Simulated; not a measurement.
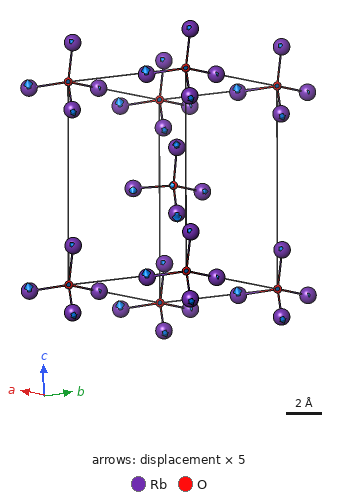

This is a relaxation of crystalline Rb4O (a generated structure, set up in P1) (coarse preliminary run). The starting structure is drawn; blue arrows show the displacements (the part carried along by the change of the cell is left out), magnified 5 times.

The picture is a ball-and-stick view of the cell of the calculation, seen from a free direction.

Method: DFT PBE, scalar-relativistic, plane waves, PAW.

Input
```yaml
crystal:
  lattice:
    - [-4.3661345299, 4.3849909729, 4.4737912462]
    - [4.4326700746, -4.3237122693, 4.4790480873]
    - [8.5821760228, 8.4920746606, 0.1278142483]
  atoms:
    - { symbol: Rb, position: [0.1585156581, 0.1634774967, 0.1680807946] }
    - { symbol: Rb, position: [0.6665039009, 0.6654814452, 0.6613032589] }
    - { symbol: Rb, position: [0.6718776988, 0.0051784591, -0.0020056952] }
    - { symbol: Rb, position: [0.1731952032, 0.4989135633, 0.498595067] }
    - { symbol: Rb, position: [0.6732195115, 0.6693298362, 0.3357572795] }
    - { symbol: Rb, position: [0.1701478272, 0.1666125357, 0.8366671012] }
    - { symbol: Rb, position: [-0.0046564074, 0.6645780647, 0.9929722289] }
    - { symbol: Rb, position: [0.4984011303, 0.1630648524, 0.5083108697] }
    - { symbol: O, position: [0.0013955374, 0.0033222261, -0.0003751158] }
    - { symbol: O, position: [0.4913999399, 0.5000415204, 0.500694211] }
basis:
  ecutwfc: 420
kpoints:
  mp_grid: { grid: [4, 4, 2] }
hamiltonian:
  xc: pbe
scf:
  occupations: { method: gaussian, width: 0.2 }
  lower_state_search: "off"
output:
  forces: true
  stress: true
  eigenvalues: true
relax:
  adjacent_minimum: "off"
  f_tol: 0.025
  max_steps: 60
  cell: { stress_tol: 0.25 }
```

Run as
```bash
dft run input.yaml --threads 1 --pin off --max-ram 2048MiB --backend cpu --events-out ev --progress --plain --runs-dir out
```

What happened in the run?

The atom that moves furthest relative to the cell is Rb5 (0.13 Å along [−3 −2 −2]). Largest moves by element: Rb 0.13 Å, O 0.06 Å. Cell: a 7.636 → 7.689 Å (+0.7 %), b 7.642 → 7.695 Å (+0.7 %), c 12.074 → 12.278 Å (+1.7 %), α 88.8° → 89.2°, γ 108.2° → 108.6°. Volume +2.9 %. Among the contacts that change: Rb4–O10 2.427 → 2.557 Å, Rb6–O9 2.442 → 2.555 Å, Rb2–O10 2.492 → 2.557 Å, Rb1–O9 2.505 → 2.556 Å. Among the angles between lasting bonds that change: Rb2–O10–Rb5 103.5° → 109.9°, Rb4–O10–Rb5 112.4° → 108.4°, Rb1–O9–Rb7 112.9° → 109.1°. The space group stays P1 (No. 1). The energy falls by 9.9 meV per atom in 2 accepted moves (3 points after the start). Largest force component: 0.33 eV/Å at the start, 0.0054 eV/Å at the end. Pressure: 0.41 GPa at the start and 0.01 GPa at the end. At 1 point the geometry stayed and the basis and grid were re-selected for the new cell (energy shift of 0.5 meV per atom at most each time). The run took 3.6 min on 1 thread of Intel(R) Xeon(R) Platinum 8375C CPU @ 2.90GHz (Ice Lake) (shared host), peak memory 0.95 GiB.
